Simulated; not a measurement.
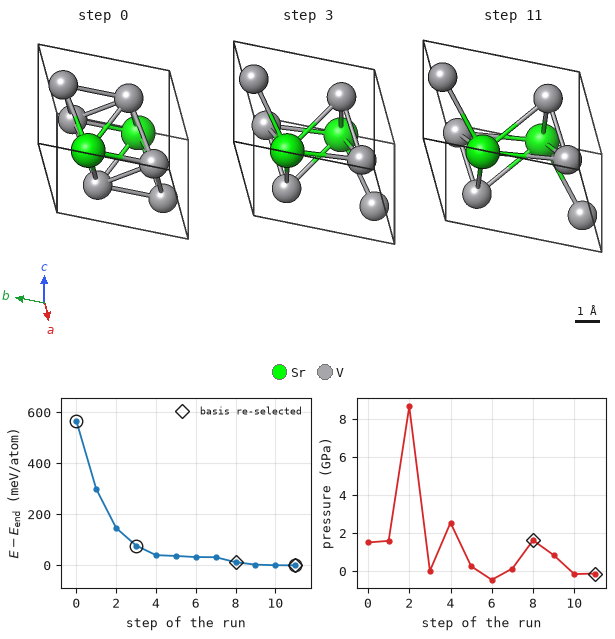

Frames of a relaxation of a crystal of SrV$_{3}$ (built on the Ni3Sn (D0_19)_194 type) (coarse preliminary run), marked on the history of the run. Style: ball-and-stick. Shown: the cell of the calculation, from a free direction.

Case: Ni3Sn (D0_19) type (P6_3/mmc, No. 194).

All numbers below come from DFT PBE, scalar-relativistic, plane waves, PAW. Set-up: plane-wave cutoff 420 eV; k-point mesh 3 × 3 × 4; occupations gaussian; smearing width 0.1 eV; no spin polarisation; cell and atoms relaxed; force threshold 0.04 eV/Å; at most 70 steps.

> What happens along the run?

The largest moves relative to the cell, 0.72 Å, are those of V atoms. Sr stays in place. The drawn cell changes as follows: a = b 5.925 → 7.050 Å (+19.0 %), c 4.756 → 4.696 Å (−1.3 %); the volume changes by +39.8 %. Near-neighbour distances that change, for instance: V–V 2.957 → 4.763 Å, Sr–V 2.927 → 3.616 Å, V–V 2.969 → 2.287 Å, Sr–V 2.963 → 3.597 Å. Near contacts open: V–V (2.96 → 4.76 Å). The space group stays P6_3/mmc (No. 194). The energy falls by 567 meV per atom in 9 accepted moves (11 points after the start). Largest force component: 1.9 eV/Å at the start, 0.021 eV/Å at the end. The pressure goes from 1.52 to −0.12 GPa. The SCF was repeated twice at an unchanged geometry on a basis and grid sized afresh for the cell, which shifted the energy by 19.6 meV per atom at most. Cost: 80 s on 1 thread of Arm Neoverse V2, with other jobs on the host, peak memory 0.46 GiB. Energy changes below include the shifts from bases selected anew. From step 0 to 3: V atoms move most (0.45 Å), volume +16.4 %, energy −489 meV per atom. From step 3 to 11: V atoms move most (0.22 Å), volume +20.1 %, energy −77.8 meV per atom.

| step | E − E(0), meV/atom | largest force component, eV/Å | pressure, GPa | volume, Å³/atom | note |
| --- | --- | --- | --- | --- | --- |
| 0 | 0.00 | 1.9057 | 1.52 | 18.077 |  |
| 1 | -267.69 | 1.5756 | 1.60 | 18.357 |  |
| 2 | -420.40 | 0.2439 | 8.67 | 18.773 |  |
| 3 | -489.21 | 0.5229 | 0.02 | 21.045 |  |
| 4 | -527.00 | 0.1470 | 2.56 | 22.440 |  |
| 5 | -530.12 | 0.4284 | 0.27 | 24.079 |  |
| 6 | -534.48 | 0.1474 | -0.45 | 23.586 |  |
| 7 | -535.03 | 0.0149 | 0.15 | 23.556 |  |
| 8 | -554.64 | 0.0005 | 1.63 | 23.556 | same geometry, new basis |
| 9 | -564.19 | 0.0143 | 0.85 | 24.444 |  |
| 10 | -566.52 | 0.0208 | -0.15 | 25.269 |  |
| 11 | -567.04 | 0.0209 | -0.12 | 25.269 | same geometry, new basis |
